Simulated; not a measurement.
## Single-point calculation, with input and output: GeSiH₄

- system: GeSiH₄
- method: B2PLYP/def2-TZVP, RKS

The geometry was optimised with wB97X-V/def2-SVP.

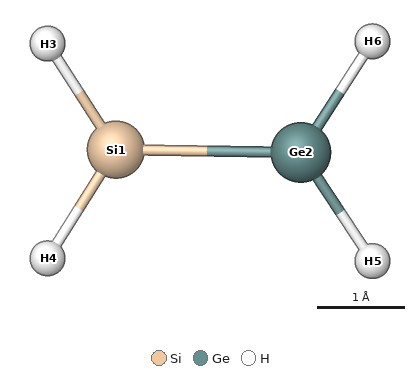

**Figure 1.** The structure (ball-and-stick view, seen at a tilt; atoms are numbered from 1 in the order of the input). Sticks mark near contacts.

## Input file
```yaml
basis:
  gaussian:
    orbitals: def2-TZVP
crystal:
  periodic: [false, false, false]
  atoms:
    - {symbol: Si, position_ang: [-0.566977, -1.263897, 0.069431]}
    - {symbol: Ge, position_ang: [-0.007302, 0.820896, -0.181363]}
    - {symbol: H, position_ang: [-0.167626, -1.998025, 1.297674]}
    - {symbol: H, position_ang: [-0.741854, -2.135140, -1.121116]}
    - {symbol: H, position_ang: [-0.394602, 1.589635, -1.444197]}
    - {symbol: H, position_ang: [0.192460, 1.729532, 1.031169]}
correlation:
  frozen_orbitals: {Ge: 9, H: 0, Si: 5}
hamiltonian:
  xc: {name: B2PLYP}
```

Run on 1 thread of Arm Neoverse V2, 24 GiB of memory available, shared host.

Run as:
```bash
dft run job.yaml --threads 1 --pin off --max-ram 3480MiB --events-out events.jsonl --progress --plain --runs-dir runs
```

## What the program printed
```
Functional definition: B2PLYP
  name "B2PLYP"
  parameter a = 0.53
  parameter c = 0.27
  exchange = (1 - a)*b88_x + a*exact_x
  correlation = (1 - c)*lyp_c + c*(mp2_os + mp2_ss)
742 factors; integrals over basis functions are off by at most 9.4e-4 eV
mean field evaluation 1: about -64442.1934 eV, gradient 1.2e1 eV
mean field evaluation 2: about -64442.3016 eV, gradient 1.2e1 eV
mean field evaluation 4: about -64442.6318 eV, gradient 1.9e0 eV
mean field evaluation 8: about -64442.6401 eV, gradient 6.5e-2 eV
mean field evaluation 16: about -64442.6401 eV, gradient 8.5e-5 eV
mean field -64442.64009754 eV, -2368.2233427942 hartree, gradient 3.6e-6 eV, S^2 0.000000; 0 other end points of the search recorded, 0 dependent functions left out
14 core orbitals not correlated: weight in the atoms' cores, before any rotation towards them, 1.000 or more for the frozen orbitals, at most 0.000 for the correlated occupied ones
reference -64442.64025359 eV, -2368.2233485291 hartree; 11, 11 occupied and 84, 84 virtual orbitals, 742 factors
second order -12.47238838 eV of doubles, -0.00000000 eV of singles
Total energy: -64446.00779845 eV, -2368.3471035202 hartree
```

## Results in brief

- outcome: converged
- total energy: −2368.347104 hartree
- SCF energy: −2368.223349 hartree
- basis functions: 109
- SCF solution under orbital rotations: stable
- wall time: 4.2 s
- peak memory: 0.17 GiB
